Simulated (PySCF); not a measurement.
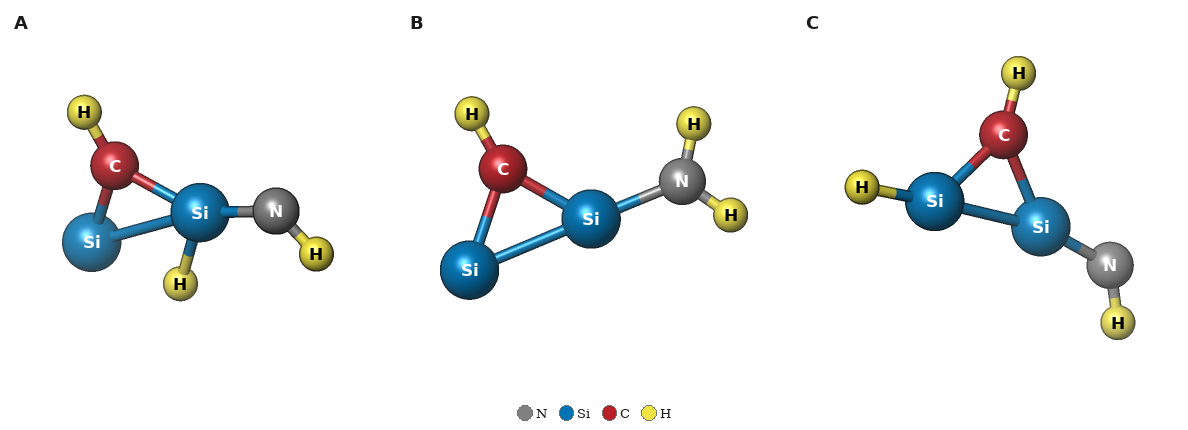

3 stationary structures of one formula. Geometries: PBE0-D4/def2-TZVP. Electronic energies: RHF-CCSD(T) (frozen core)/def2-TZVPP (PySCF 2.14.0), without zero-point energy. No frequency run is at hand to confirm each as a minimum. Each is one conformer, not always the lowest.

### Which is lowest in energy, and by how much?

B is lowest (Cs); A lies 20.8 kcal/mol above it (Cs), C lies 30.2 kcal/mol above it (Cs).

Timing: 3 timed runs behind this (CCSD(T)/def2-TZVPP; inputs of 7 atoms) took 3.8 to 4.7 min of wall time each, on 2 threads of virtual AMD Turin. The hosts were shared, so the times are rough.
